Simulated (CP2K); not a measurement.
# Core excitations of 2-acetylthiophene

Where do the core excitations of 2-acetylthiophene lie (S L₂,₃ edge), and which settings decide that?

Calculated with CP2K 2026.2; linear-response TDDFT with core-valence separation, all-electron GAPW.

### Step 1. The structure

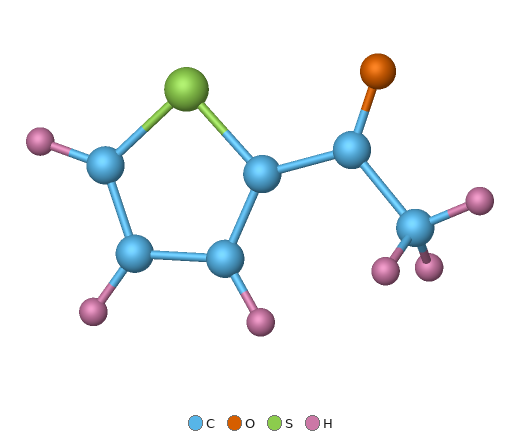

Start, viewed tilted; carbon blue, oxygen orange, sulfur green, hydrogen pink.

Bond lengths: C1–C2 1.511 Å, C2–O3 1.232 Å, C2–C4 1.459 Å, C4–C5 1.384 Å, C5–C6 1.427 Å, C6–C7 1.376 Å, C4–S8 1.717 Å, C7–S8 1.708 Å, C1–H9 1.094 Å, C1–H10 1.093 Å, C1–H11 1.093 Å, C5–H12 1.083 Å, C6–H13 1.083 Å, C7–H14 1.082 Å. Angles: C1–C2–O3 119.2°, C1–C2–C4 116.6°, O3–C2–C4 124.2°, C2–C1–H9 109.5°, C2–C1–H10 110.1°, C2–C1–H11 110.1°, H9–C1–H10 108.3°, H9–C1–H11 108.3°, H10–C1–H11 110.4°, C2–C4–C5 129.7°, C2–C4–S8 119.3°, C5–C4–S8 111.0°, C4–C5–C6 112.6°, C4–C5–H12 124.0°.

### Step 2. Relaxing the start structure

The start structure is a rough guess, built from the bonding pattern.

The input, run.inp:

```
&GLOBAL
  PROJECT mol
  RUN_TYPE GEO_OPT
  PRINT_LEVEL LOW
  PREFERRED_DIAG_LIBRARY SCALAPACK
&END GLOBAL
&MOTION
  &GEO_OPT
    OPTIMIZER BFGS
    MAX_ITER 60
    MAX_FORCE 6.0E-4
    MAX_DR 6.0E-3
    RMS_DR 3.0E-3
  &END GEO_OPT
&END MOTION
&FORCE_EVAL
  &DFT
    BASIS_SET_FILE_NAME BASIS_MOLOPT_UZH
    POTENTIAL_FILE_NAME POTENTIAL_UZH
    CHARGE 0
    &MGRID
      CUTOFF 320
      REL_CUTOFF 40
    &END MGRID
    &SCF
      EPS_SCF 1.0E-6
      MAX_SCF 60
    &END SCF
    &XC
      &XC_FUNCTIONAL PBE
      &END XC_FUNCTIONAL
    &END XC
  &END DFT
  &SUBSYS
    &CELL
      ABC 14 14 14
      PERIODIC XYZ
    &END CELL
    &TOPOLOGY
      &CENTER_COORDINATES
      &END CENTER_COORDINATES
    &END TOPOLOGY
    &COORD
      C    -2.293900   -0.235500   -0.397500
      C    -1.320900   -0.467100    0.735600
      O    -1.741300   -0.903900    1.808400
      C     0.078600   -0.149000    0.470500
      C     0.670400    0.342500   -0.680100
      C     2.078500    0.522300   -0.538800
      C     2.519500    0.163400    0.713900
      S     1.243800   -0.385400    1.708600
      H    -3.302700   -0.510200   -0.074400
      H    -2.027000   -0.857900   -1.255900
      H    -2.299300    0.821000   -0.678900
      H     0.129700    0.568000   -1.591500
      H     2.733900    0.895900   -1.316500
      H     3.530700    0.195900    1.096500
    &END COORD
    &KIND C
      BASIS_SET TZV2P-MOLOPT-PBE-GTH-q4
      POTENTIAL GTH-PBE-q4
    &END KIND
    &KIND O
      BASIS_SET TZV2P-MOLOPT-PBE-GTH-q6
      POTENTIAL GTH-PBE-q6
    &END KIND
    &KIND S
      BASIS_SET TZV2P-MOLOPT-PBE-GTH-q6
      POTENTIAL GTH-PBE-q6
    &END KIND
    &KIND H
      BASIS_SET TZV2P-MOLOPT-PBE-GTH-q1
      POTENTIAL GTH-PBE-q1
    &END KIND
  &END SUBSYS
&END FORCE_EVAL
```

Launch:

```console
$ OMP_NUM_THREADS=2 cp2k.psmp -i run.inp -o run.out
```

Numbers of over 12 decimals in the logs are rounded to 6 here.

Log:

```text
 [... set-up and first SCF ...]
    20 DIIS/Diag.  0.57E-06    2.2     0.00000097       -63.9118310564 -9.09E-13
  *** SCF run converged in    20 steps ***
  Electronic density on regular grids:        -42.0000000090       -0.0000000090
  Core density on regular grids:               41.9999999968       -0.0000000032
  Total charge density on r-space grids:       -0.0000000122
  Total charge density g-space grids:          -0.0000000122
  Overlap energy of the core charge distribution:               3.12866e-06
[...]
Total charge density on r-space grids:        0.0000000183
  Total charge density g-space grids:           0.0000000183
  Overlap energy of the core charge distribution:               2.81487e-06
  Self energy of the core charge distribution:               -154.142722
  Core Hamiltonian energy:                                     45.110625
  Hartree energy:                                              63.407658
  Exchange-correlation energy:                                -18.289227
  Total energy:                                               -63.913662
 ENERGY| Total FORCE_EVAL ( QS ) energy [hartree]            -63.913662
```

Run time: 10 min. Hardware: 2 threads of Arm Neoverse V1, shared host; peak memory 1.6 GiB; 17 min of CPU time.

The optimisation converged. Bond lengths (Å): C1–C2 1.517, C2–O3 1.236, C2–C4 1.470, C4–C5 1.389, C4–S8 1.734, C5–C6 1.415, C6–C7 1.382, C7–S8 1.710, C–H 1.087 to 1.100.

### Step 3. S L₂,₃ edge, PBEh(45%), aug-cc-pVDZ

One atom of each bonding pattern is excited: S8 (bonded to 2 C).

The input, run.inp:

```
&GLOBAL
  PROJECT mol
  RUN_TYPE ENERGY
  PRINT_LEVEL LOW
  PREFERRED_DIAG_LIBRARY SCALAPACK
&END GLOBAL
&FORCE_EVAL
  &DFT
    BASIS_SET_FILE_NAME EMSL_BASIS_SETS
    POTENTIAL_FILE_NAME POTENTIAL
    AUTO_BASIS RI_XAS MEDIUM
    CHARGE 0
    &MGRID
      CUTOFF 300
      REL_CUTOFF 50
      NGRIDS 5
    &END MGRID
    &QS
      METHOD GAPW
    &END QS
    &POISSON
      PERIODIC NONE
      PSOLVER WAVELET
    &END POISSON
    &SCF
      SCF_GUESS ATOMIC
      EPS_SCF 1.0E-07
      MAX_SCF 60
    &END SCF
    &RELATIVISTIC
      METHOD ZORA
      ZORA_TYPE MP
      TRANSFORMATION ATOM
    &END RELATIVISTIC
    &XC
      &XC_FUNCTIONAL
        &HYB_GGA_XC_PBEH
          _BETA 0.45
        &END HYB_GGA_XC_PBEH
      &END XC_FUNCTIONAL
      &HF
        FRACTION 0.45
        &MEMORY
          MAX_MEMORY 4800
        &END MEMORY
      &END HF
    &END XC
    &XAS_TDP
      &DONOR_STATES
        DEFINE_EXCITED BY_INDEX
        ATOM_LIST 8
        STATE_TYPES 2p
        N_SEARCH 12
        LOCALIZE
      &END DONOR_STATES
      TAMM_DANCOFF T
      N_EXCITED 16
      EXCITATIONS RCS_SINGLET
      EXCITATIONS RCS_TRIPLET
      SOC
      GRID S 150 200
      &KERNEL
        RI_REGION 3
        &XC_FUNCTIONAL
          &HYB_GGA_XC_PBEH
            _BETA 0.45
          &END HYB_GGA_XC_PBEH
        &END XC_FUNCTIONAL
        &EXACT_EXCHANGE
          FRACTION 0.45
        &END EXACT_EXCHANGE
      &END KERNEL
    &END XAS_TDP
    &LOCALIZE
    &END LOCALIZE
  &END DFT
  &SUBSYS
    &CELL
      ABC 15 15 15
      PERIODIC NONE
    &END CELL
    &TOPOLOGY
      &CENTER_COORDINATES
      &END CENTER_COORDINATES
    &END TOPOLOGY
    &COORD
      C    -2.324162   -0.250668   -0.399240
      C    -1.329740   -0.454067    0.728580
      O    -1.685132   -0.870333    1.837079
      C     0.080679   -0.138549    0.460927
      C     0.690993    0.347055   -0.688350
      C     2.086891    0.521068   -0.537345
      C     2.519186    0.164351    0.726391
      S     1.241511   -0.377029    1.726278
      H    -3.321089   -0.536241   -0.049779
      H    -2.052900   -0.858878   -1.273862
      H    -2.336076    0.800221   -0.722341
      H     0.145624    0.568676   -1.603357
      H     2.749935    0.888726   -1.317488
      H     3.534280    0.195667    1.112508
    &END COORD
    &KIND C
      BASIS_SET aug-cc-pVDZ
      POTENTIAL ALL
    &END KIND
    &KIND O
      BASIS_SET aug-cc-pVDZ
      POTENTIAL ALL
    &END KIND
    &KIND S
      BASIS_SET aug-cc-pVDZ
      POTENTIAL ALL
    &END KIND
    &KIND H
      BASIS_SET aug-cc-pVDZ
      POTENTIAL ALL
    &END KIND
  &END SUBSYS
&END FORCE_EVAL
```

Log:

```text
[banner, memory and clock lines left out]
 [... set-up lines ...]
 [... banner ...]
 TOTAL NUMBERS AND MAXIMUM NUMBERS
  Total number of            - Atomic kinds:                                   4
                             - Atoms:                                         14
                             - Shell sets:                                    94
                             - Shells:                                       104
                             - Primitive Cartesian functions:                185
                             - Cartesian basis functions:                    258
                             - Spherical basis functions:                    242
  Maximum angular momentum of the orbital basis functions:                     2
 SCF PARAMETERS         Density guess:                                    ATOMIC
                        max_scf:                                              60
                        max_scf_history:                                       0
                        max_diis:                                              4
                        eps_scf:                                        1.00E-07
                        eps_scf_history:                                0.00E+00
                        eps_diis:                                       1.00E-01
                        eps_eigval:                                     1.00E-05
                        level_shift [a.u.]:                             0.000000
                        Mixing method:                           DIRECT_P_MIXING
                        No outer SCF
 Extrapolation method: initial_guess
 Number of electrons:                                                         66
 Number of occupied orbitals:                                                 33
 Number of molecular orbitals:                                                33
 Number of orbital functions:                                                242
 Number of independent orbital functions:                                    242
 SCF WAVEFUNCTION OPTIMIZATION
  Step     Update method      Time    Convergence         Total energy    Change
     1 P_Mix/Diag. 0.40E+00   38.6     2.20606611      -709.3265965276 -7.09E+02
     2 P_Mix/Diag. 0.40E+00    6.6     1.30705387      -708.1074032208  1.22E+00
     3 P_Mix/Diag. 0.40E+00    6.6     0.80749431      -707.5521200165  5.55E-01
     4 P_Mix/Diag. 0.40E+00    6.5     0.51229169      -707.2853565654  2.67E-01
     5 P_Mix/Diag. 0.40E+00    6.4     0.32223878      -707.1499840163  1.35E-01
     6 P_Mix/Diag. 0.40E+00    6.5     0.20122260      -707.0779400930  7.20E-02
     7 P_Mix/Diag. 0.40E+00    6.5     0.12484093      -707.0381430325  3.98E-02
     8 P_Mix/Diag. 0.40E+00    6.6     0.07695526      -707.0155546897  2.26E-02
     9 DIIS/Diag.  0.14E-02    6.5     0.05384103      -707.0024911894  1.31E-02
    10 DIIS/Diag.  0.18E-03    6.3     0.00020126      -706.9836708597  1.88E-02
    11 DIIS/Diag.  0.11E-03    6.5     0.00065366      -706.9836709419 -8.22E-08
    12 DIIS/Diag.  0.97E-04    6.5     0.00041837      -706.9836709784 -3.65E-08
    13 DIIS/Diag.  0.13E-04    6.5     0.00001750      -706.9836710160 -3.76E-08
    14 DIIS/Diag.  0.12E-04    6.4     0.00001882      -706.9836710162 -2.23E-10
    15 DIIS/Diag.  0.37E-05    6.6     0.00000685      -706.9836710164 -1.34E-10
    16 DIIS/Diag.  0.11E-05    6.5     0.00000152      -706.9836710164 -1.76E-11
    17 DIIS/Diag.  0.10E-05    6.4     0.00000055      -706.9836710164 -2.05E-12
    18 DIIS/Diag.  0.44E-06    6.5     0.00000044      -706.9836710164 -2.27E-13
    19 DIIS/Diag.  0.19E-06    6.7     0.00000020      -706.9836710164  3.41E-13
    20 DIIS/Diag.  0.63E-07    6.4     0.00000005      -706.9836710164 -1.48E-12
  *** SCF run converged in    20 steps ***
  Electronic density on regular grids:        -46.0437043237       19.9562956763
  Core density on regular grids:               66.0000000000       -0.0000000000
  Hard and soft densities (Lebedev):         -313.7137839967     -293.7574891253
  Total Rho_soft + Rho1_hard - Rho1_soft      -65.9999991950
  Total charge density (r-space):               0.0000008050
  Total Rho_soft + Rho0_soft (g-space):         0.0000008941
  Overlap energy of the core charge distribution:               1.02662e-05
  Self energy of the core charge distribution:               -427.992936
  Core Hamiltonian energy:                                   -277.855982
  Hartree energy:                                             141.643959
  Exchange-correlation energy:                                -12.829662
  Hartree-Fock Exchange energy:                               -29.895913
  GAPW| Exc from hard and soft atomic rho1:                   -25.866572
  GAPW| local Eh = 1 center integrals:                        -74.186576
  Total energy:                                              -706.983671
  !===========================================================================!
  !                              XAS TDP                                      !
  !    Starting TDDFPT driven X-rays absorption spectroscopy calculations     !
  !===========================================================================!
  # Create and initialize the XAS_TDP environment
 LOCALIZE| The spread relative to a set of orbitals is computed
 LOCALIZE| Orbitals to be localized: Those with index between          1 and       12
 LOCALIZE| Spread defined by the Berry phase operator
 LOCALIZE| Optimal unitary transformation generated by Jacobi algorithm
  XAS_TDP| Reference calculation: Restricted Closed-Shell Kohn-Sham
  XAS_TDP| Tamm-Dancoff Approximation (TDA): On
  XAS_TDP| Transition Dipole Representation: VELOCITY
  XAS_TDP| EPS_PGF_XAS: 1.0E-05 (= EPS_PGF_ORB)
  XAS_TDP| EPS_FILTER: 1.0E-10
  XAS_TDP| Radial Grid(s) Info: Kind,  na,  nr
                                   S, 150, 200
  XAS_TDP| RI Region's Radius:  3.00 Ang
  XAS_TDP| XC Kernel Functional(s) used for the kernel:
 [... set-up lines ...]
  XAS_TDP| Exact Exchange Kernel: Yes
  EXACT_EXCHANGE| Scale: 0.450
  EXACT_EXCHANGE| Potential : Coulomb
  EXACT_EXCHANGE| EPS_SCREENING: 1.0E-08
  XAS_TDP| Overlap matrix occupation:  1.00
  # Localizing core orbitals for better identification
    Spread Functional     sum_in -w_i ln(|z_in|^2)    sum_in w_i(1-|z_in|^2)
                          sum_in w_i(1-|z_in|^2)/n
    Initial Spread (Berry) :                 1.6949547904        1.6919669914
                                             0.1409972493
    Localization by iterative Jacobi rotation
    Localization  for spin   1 converged in   2566 iterations
    Spread Functional     sum_in -w_i ln(|z_in|^2)    sum_in w_i(1-|z_in|^2)
                          sum_in w_i(1-|z_in|^2)/n
    Total Spread (Berry) :                   1.4526492855        1.4508462430
                                             0.1209038536
  # Diagonalize localized MOs wrt the KS matrix in the subspace of each excited
    atom for better donor state identification.
  # Assign the relevant subset of the   12  lowest energy MOs to excited atoms
                    Associated    Associated        Distance to   MO spread (Ang^2)
  Spin  MO index    atom index     atom kind    MO center (Ang)   -w_i ln(|z_ij|^2)
     1         1             8             S          5.549E-06           3.569E-03
     1         9             8             S          2.010E-03           7.648E-02
     1        10             8             S          9.963E-05           6.827E-02
     1        11             8             S          1.925E-03           6.820E-02
     1        12             8             S          4.132E-05           6.808E-02
  # Integrating the xc kernel on the atomic grids ...
      Excited atom, natoms in RI_REGION:
                 8                    8
  # Computing the RI 3-center Coulomb integrals ...
  # Computing the RI 3-center Exchange integrals for batch    1(/   1) of 1 atoms of kind: S
  # Start of calculations for donor state of type 2p for atom   8 of kind S
    The following localized MO(s) have been associated with the donor state(s)
    based on the overlap with the components of a minimal STO basis:
                                             Spin   MO index     overlap(sum)
                                                1         10          1.39550
                                                1         11          1.28547
                                                1         12          1.19465
    The next best overlap for spin 1 is 0.02037 for MO with index    9
    Mulliken population analysis retricted to the associated MO(s) yields:
                                                  Spin  MO index     charge
                                                     1        10      1.004
                                                     1        11      1.003
                                                     1        12      1.000
    Calculations done:
    First singlet XAS excitation energy (eV):                164.032442
    First triplet XAS excitation energy (eV):                163.828245
    First SOC XAS excitation energy (eV):                    163.495390
  !===========================================================================!
  !     End of TDDFPT driven X-rays absorption spectroscopy calculations      !
  !===========================================================================!
 ENERGY| Total FORCE_EVAL ( QS ) energy [hartree]           -706.983671
```

Wall time 2.9 min (2 threads); peak memory 3.4 GiB.

242 basis functions. The leading line of an atom is its first one with 35 % of the strongest within 2.5 eV of its lowest line over the strength cut. The first lines with a strength over 0.0003, states within 0.01 eV together:

```csv
atom,energy (eV),states,"strength, one atom"
S8 (bonded to 2 C),164.68,2,0.0020
,165.03,1,0.0018
,165.76,2,0.0017
,166.08,1,0.0036
,166.65,1,0.0008
,166.80,1,0.0014
,166.81,2,0.0078
```

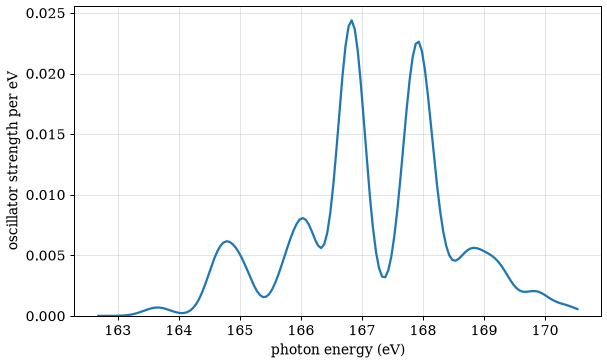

The S L₂,₃ spectrum of all atoms, Gaussian full width 0.5 eV.

### Step 4. GW2X correction, S L₂,₃ edge

Changed: GW2X switched on. The orbitals of the earlier run with this functional and basis are copied in, so most of the SCF is skipped.

Changes to run.inp since step 3:

```diff
@@ -25,3 +25,3 @@
     &SCF
-      SCF_GUESS ATOMIC
+      SCF_GUESS RESTART
       EPS_SCF 1.0E-07
@@ -72,2 +72,4 @@
       &END KERNEL
+      &GW2X
+      &END GW2X
     &END XAS_TDP
```

Log:

```text
 [... SCF ...]
 Total energy:                                              -706.983671
 [...]
  # Start of calculations for donor state of type 2p for atom   8 of kind S
    The following localized MO(s) have been associated with the donor state(s)
    based on the overlap with the components of a minimal STO basis:
                                             Spin   MO index     overlap(sum)
                                                1         10          1.39550
                                                1         11          1.28547
                                                1         12          1.19465
    The next best overlap for spin 1 is 0.02037 for MO with index    9
    Mulliken population analysis retricted to the associated MO(s) yields:
                                                  Spin  MO index     charge
                                                     1        10      1.004
                                                     1        11      1.003
                                                     1        12      1.000
    - GW2X correction for donor MO with spin  1 and MO index   10:
                             iteration                convergence (eV)
                                     1                        9.159204
                                     2                        1.218103
                                     3                        0.009224
      Final GW2X shift for this donor MO (eV):   2.837963
    - GW2X correction for donor MO with spin  1 and MO index   11:
                             iteration                convergence (eV)
                                     1                        9.164492
[...]
Final GW2X shift for this donor MO (eV):   2.903076
    - GW2X correction for donor MO with spin  1 and MO index   12:
                             iteration                convergence (eV)
[...]
2                        1.234465
                                     3                        0.009455
      Final GW2X shift for this donor MO (eV):   2.899943
    Calculations done:
    First singlet XAS excitation energy (eV):                166.931549
    First triplet XAS excitation energy (eV):                166.727726
    First SOC XAS excitation energy (eV):                    166.390309
    Ionization potentials for XPS (GW2X + SOC):              172.473333
                                                             171.423184
                                                             171.337490
  !===========================================================================!
  !     End of TDDFPT driven X-rays absorption spectroscopy calculations      !
  !===========================================================================!
 ENERGY| Total FORCE_EVAL ( QS ) energy [hartree]           -704.826886
```

It took 64 s on 2 threads; peak memory 3.6 GiB; 1.9 min of CPU time.

The closing ENERGY line (-704.827 Ha) differs from the SCF total energy (-706.984 Ha); it is printed after the GW2X step and isn't used here.

The lowest line over the strength cut lies at 167.57 eV, against 164.68 eV (PBEh(45%), aug-cc-pVDZ).

Core ionisation energies at this level: S8 171.34/171.42/172.47 eV; the 2p½ level lies 1.09 eV above the 2p3/2 pair.

[end of part 1 of 2]

[Banner, clock and machine lines of the logs are left out without a mark of their own.]

[Logs are printed without paths, hosts, clocks, repeated set-up lines and the standing remarks that a program may print on its own settings, such as how far it seeks lower states.]

[Hosts, paths, dates, database ids (printed as entryN), source tags and the programs' standing remarks are cut or masked in the printed files.]
